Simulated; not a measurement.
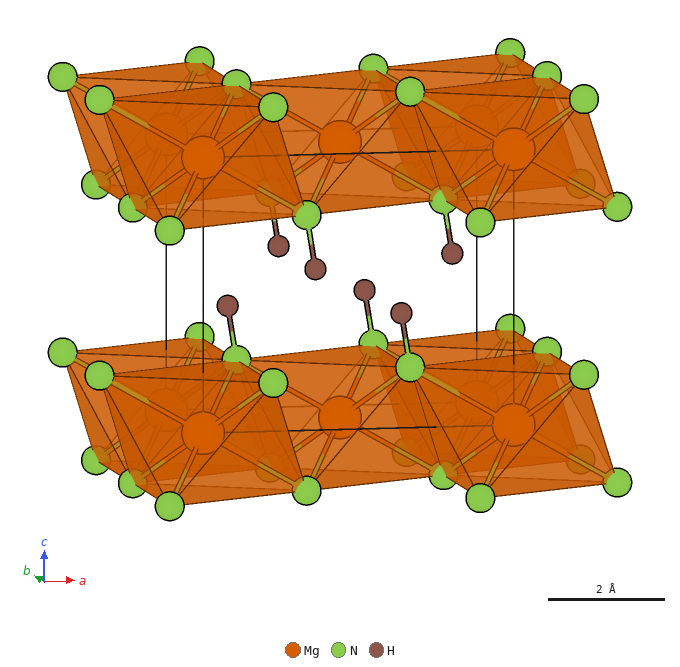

The structure (polyhedral view of the cell 2 times as large as that of the calculation, set on its symmetry axes, seen slightly off an axis; polyhedra are completed across the faces of the cell).

# Single-point calculation of MgH2N2

- system: MgH2N2 (C2/m, 5 atoms in the cell)
- method: DFT, r2SCAN, plane waves, PAW, no spin polarisation

The structure is a generated one, with these elements put on the sites of a known structure type; it need not be a known phase. Figures and captions count atoms from 1; the log counts them from 0 in places.

Output:
```
Engine: dft, x86_64-unknown-linux-gnu
Pseudopotentials: kind: paw
Pseudopotential: Mg, paw, valence charge 10, recommended cutoff 500 eV (meta_gga), Mg.paw
Pseudopotential: N, paw, valence charge 5, recommended cutoff 500 eV (meta_gga), N.paw
Pseudopotential: H, paw, valence charge 1, recommended cutoff 500 eV (meta_gga), H.paw
Functional definition: r2SCAN
  parameter k0 = 0.174
  parameter k1 = 0.065
  parameter a1 = 4.9479
  exchange = r2scan_x(k0 = k0, k1 = k1, a1 = a1)
  correlation = r2scan_c
Crystal: 5 atoms, lattice volume = 41.403 Å³
Basis set: ecut = 500 eV, 1073 PW (Γ), exchange–correlation on 96×96×144 points (64 copies of the dense FFT grid, shifted against one another)
Bands: 16, of which v1, the nominal top of the filled ones, is band 11 counted from 1 (10 counted from 0)
Symmetry: 4 space group operations
Space group: C2/m (ITA 12), of the structure as read, at distance tolerance 1.0e-3 Å
k-points: 60 of 196
Non-local potential: Mg, projectors of the file, l = 0: 3, l = 1: 2, l = 2: 1
Non-local potential: N, projectors of the file, l = 0: 2, l = 1: 2, l = 2: 1
Non-local potential: H, projectors of the file, l = 0: 2, l = 1: 1
PAW form: soft (Blöchl's): semilocal exchange-correlation on the pseudo side does not see the compensation charge
PAW frozen core: Mg, regenerated for the run's functional (the file was generated under x = pbe(κ = 0.804, μ = 0.2195149727645171), c = pbe(β = 0.06672455060314922))
PAW frozen core: N, regenerated for the run's functional (the file was generated under x = pbe(κ = 0.804, μ = 0.2195149727645171), c = pbe(β = 0.06672455060314922))
PAW one-centre angular grid: Mg, 302 points (default); XC on 224 Gauss nodes
PAW one-centre angular grid: N, 302 points (default); XC on 160 Gauss nodes
PAW one-centre angular grid: H, 302 points (default); XC on 160 Gauss nodes
Initial density: superposition of atomic densities (neutral atoms: chi_scale 0, normalization atom), corrected by the library's trained network
Initial wavefunctions: pseudopotential atomic-orbital guess
Functional: x = r2scan, c = r2scan; τ floored in thin density (d = 2e-4 eV/Å³)
SCF iter   1: F=—  HF=-2726.377714 eV  |F-HF|=—  |Δ(HF+E_count)|=         —  Δρ=8.76e-3  dr2=1.20e-2  dr2_τ=2.18e-1  ethr=1.77e-3  ⟨swp⟩=6.6  Hψ=5190  notcnv=0
preconditioner: auto → LDOS  [insulator: Δε(μ)=0.008 eV  Ē_g=15.242 eV  σ=0.005 eV  W_gap=0.82  n_scr=8 (ndim 8)  ℏωp=21.6 eV  f_vac=0.018  D(μ)=5.16/eV (n_scr^D=72)  ε∞_Penn≈3.0  β→1.0]
SCF iter   2: F=—  HF=-2726.348564 eV  |F-HF|=—  |Δ(HF+E_count)|=   2.91e-2  S|Δr|=    0.00e0  Δρ=3.57e-3  dr2=2.95e-3  dr2_τ=4.18e-4  ethr=5.46e-5  ⟨swp⟩=3.0  Hψ=2554  notcnv=0  defer=58
SCF iter   3: F=—  HF=-2726.346551 eV  |F-HF|=—  |Δ(HF+E_count)|=   2.01e-3  S|Δr|=    0.00e0  Δρ=7.97e-4  dr2=2.17e-4  dr2_τ=7.80e-6  ethr=1.34e-5  ⟨swp⟩=2.0  Hψ=1806  notcnv=0  defer=58
SCF iter   4: F=—  HF=-2726.346610 eV  |F-HF|=—  |Δ(HF+E_count)|=   5.85e-5  S|Δr|=    0.00e0  Δρ=4.21e-4  dr2=4.55e-5  dr2_τ=4.13e-6  ethr=9.87e-7  ⟨swp⟩=2.6  Hψ=1477  notcnv=0  defer=58
SCF iter   5: F=—  HF=-2726.346631 eV  |F-HF|=—  |Δ(HF+E_count)|=   2.11e-5  S|Δr|=    0.00e0  Δρ=2.31e-4  dr2=1.76e-5  dr2_τ=7.81e-7  ethr=2.07e-7  ⟨swp⟩=2.2  Hψ=1425  notcnv=0  defer=58
SCF iter   6: F=—  HF=-2726.346632 eV  |F-HF|=—  |Δ(HF+E_count)|=   1.75e-6  S|Δr|=    0.00e0  Δρ=6.84e-5  dr2=1.53e-6  dr2_τ=6.55e-8  ethr=8.00e-8  ⟨swp⟩=2.0  Hψ=1235  notcnv=0  defer=58
SCF iter   7: F=-2726.346633 eV  HF=-2726.346633 eV  |F-HF|=5.82e-9  |Δ(HF+E_count)|=   1.23e-7  S|Δr|=    0.00e0  Δρ=1.70e-5  dr2=8.48e-8  dr2_τ=4.42e-9  ethr=4.55e-10  ⟨swp⟩=7.0  Hψ=4691  notcnv=0
SCF 1 converged in 7 iterations: F = -2726.346633 eV  dr2 = 8.48e-8
  greatest PAW one-centre occupation: 1.000 electrons in one spin orbital (limit 2), on the Mg atom at site 0 (counted from 0), in its partial waves of l = 0
SCF converged after 7 iterations
Stability not checked: this state was not tested for a lower state beside it, because cold or Methfessel-Paxton smearing, or corrected tetrahedra, fill the levels in a way that the test cannot read (fill_not_monotonic; see scf.lower_state_search)
Free energy (F): -2726.346633 eV
Harris-Foulkes:  -2726.346633 eV  (|F-HF|=5.82e-9)
Internal energy: -2726.346617 eV  (E = F + TS)
E sigma→0 (E₀):  -2726.346629 eV
Entropy (-TS):   -0.000016 eV (-0.003 meV/atom)
Fermi energy:    3.644131 eV
--- Per-component energies (eV) ---
  E_band       = -395.699068
  E_kinetic    = 367.764658
  E_local      = -2224.447732  (includes V_loc(G=0)·N_el)
  E_nonlocal   = 191.949585
  E_hartree    = 785.368741
  E_xc         = -164.137775
  E_vxc        = -234.680899  (∫ρ·V_xc dr)
  E_paw        = -554.023813  (= ΣΔE_a)
  E_vpaw       = -81.692941  (= ΣTr[D̂ρ^β])
  E_aug_tail   = -0.001036  (compensation charges beyond the density's cutoff)
  E_vtau       = 14.678055  (kinetic-family band-sum trace: ∫τ·v_τ [+ j·A + Jᵃ·Aᵃ] dr)
  E_ewald      = -1128.733908
  E_core_change = -0.085337  (= ΣΔE_core)
  E_smearing   = -0.000016  (= −TS)
  E_closure    = -0.000000  (closes the sum)
  Σ components = -2726.346633   (vs F -2726.346633, Δ=0.00e0)
--- Forces (eV/Å), atoms counted from 1 ---
  atom   1  Mg     0.00000000     0.00000000     0.00000000
  atom   2  N     -0.36084158     0.20833203     2.06295227
  atom   3  N      0.36084158    -0.20833203    -2.06295227
  atom   4  H      0.20365255    -0.11757888    -3.13765243
  atom   5  H     -0.20365255     0.11757888     3.13765243
  max |Σ_I F_I| component: 2.78e-17 eV/Å
--- Stress (GPa, compression-positive) ---
        3.577038       0.351402      -3.935680
        0.351402       3.982803       2.272266
       -3.935628       2.272236      35.823232
  P = ⅓ Tr σ = 14.4610 GPa (144.610 kbar)
--- Band table (eV; the first three rows and the last of 60) ---
  k-point 0: bands = ["-71.2578", "-36.4017", "-36.3475", "-36.3472", "-12.7132", "-10.8120", "-3.2364", "1.3411", "3.5776", "3.6671", "4.5423", "4.5787", "10.2971", "12.3904", "17.2881", "19.3366"]
  k-point 1: bands = ["-71.2578", "-36.4018", "-36.3474", "-36.3472", "-12.4973", "-11.1667", "-2.6841", "0.7476", "3.6643", "3.7303", "4.4676", "4.4746", "10.7928", "12.8605", "16.5776", "18.5347"]
  k-point 2: bands = ["-71.2578", "-36.4019", "-36.3474", "-36.3472", "-12.0127", "-11.7801", "-1.8936", "-0.0795", "3.7813", "3.8080", "4.3298", "4.3923", "11.3113", "13.6781", "15.4744", "17.8376"]
  k-point 59: bands = ["-71.2554", "-36.3961", "-36.3831", "-36.3558", "-11.3633", "-11.0277", "-1.7331", "-0.6476", "1.0087", "2.4535", "2.9973", "4.0136", "13.2145", "13.8187", "14.4477", "17.5191"]
```

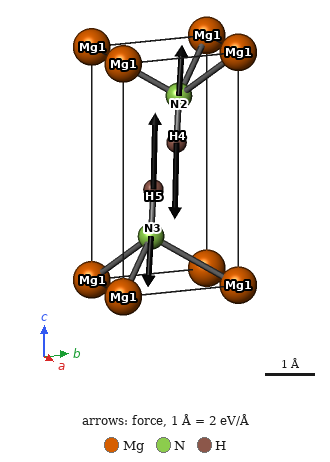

Forces on the atoms as black arrows (ball-and-stick view of the cell of the calculation, seen slightly off an axis; atoms are numbered from 1 in the order of the input). The largest act on H4, H5 (3.15 eV/Å); N2, N3 (2.10 eV/Å). The geometry is not a stationary point of this energy.

This output came from the following input.

The input:
```yaml
crystal:
  lattice:
    - [3.157913, 0.0, 0.0]
    - [-1.578956, 2.734835, 0.0]
    - [0.0, 0.0, 4.794049]
  atoms:
    - { symbol: Mg, position: [0.0, 0.0, 0.0] }
    - { symbol: "N", position: [0.3333, 0.6667, 0.7813] }
    - { symbol: "N", position: [0.6667, 0.3333, 0.2187] }
    - { symbol: H, position: [0.3616, 0.6384, 0.5839] }
    - { symbol: H, position: [0.6384, 0.3616, 0.4161] }
  symmetry: { tolerance: 0.0003 }
kpoints:
  mp_grid: { grid: [7, 7, 4], shift: [0, 0, 0] }
magnetization:
  spin_polarized: false
scf:
  occupations: { method: methfessel_paxton, width: 0.005 }
hamiltonian:
  pseudopotentials: { kind: paw }
  xc: r2scan
basis:
  ecutwfc: 500
output:
  forces: true
  stress: true
  eigenvalues: true
```

Launch command:
```bash
dft run input.yaml --threads 1 --pin off --max-ram 2560MiB --backend cpu --events-out ev --progress --plain --runs-dir out
```

Summary:

| quantity | value |
| --- | --- |
| outcome | converged |
| space group (tolerance 0.01 Å) | C2/m (12) |
| electrons treated | 22 |
| free energy | −2726.3466 eV |
| Fermi energy | 3.644 eV |
| pressure | 14.46 GPa |
| largest force (length of the vector) | 3.146 eV/Å |
| hardware | 1 thread of Intel Xeon (Granite Rapids), 64 GiB of memory available, shared host |
| wall time | 3 s |
| peak memory | 0.46 GiB |

Settings chosen away from the usual ones: scf.occupations.method set to methfessel_paxton (from fermi_dirac); scf.occupations.width set to 0.005 (from 0.0667).
